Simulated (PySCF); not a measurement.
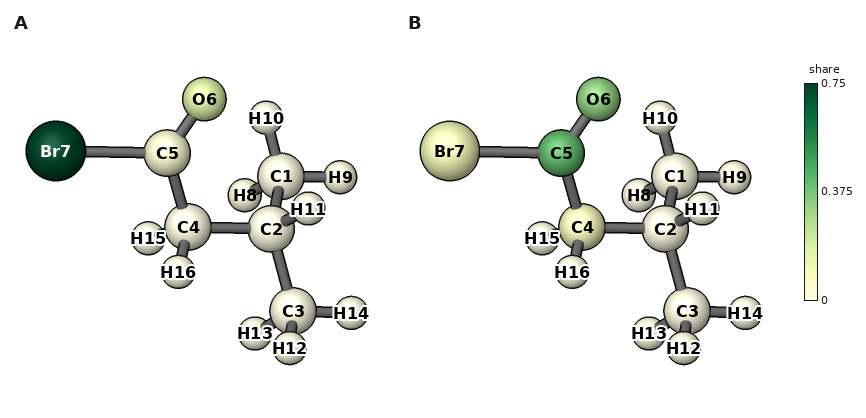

Each panel colours the atoms by their Löwdin share in one orbital (up to four of the largest shares; other atoms are shown as zero). The geometry was computed by an optimisation with GFN2-xTB. No frequency run is at hand to confirm it as a minimum. Computed with B3LYP/def2-SVPD (PySCF 2.14.0).

> The panels show the HOMO, LUMO, in some order. Which is which?

A: HOMO, −7.89 eV; Br7 0.75, O6 0.16, C5 0.04
B: LUMO, −1.51 eV; C5 0.41, O6 0.33, Br7 0.09, C4 0.08

The geometry is semi-empirical. Around Br such bond lengths and angles can be off by a tenth of an ångström or more and by several degrees, and values that hang on the shape move with them.

Cost: the TDDFT B3LYP/def2-SVPD run behind this (16 atoms in its input) needed 56 s of wall time on one thread of Arm Neoverse V2, with a peak memory of 1 GiB. The host was shared, so the time is rough.
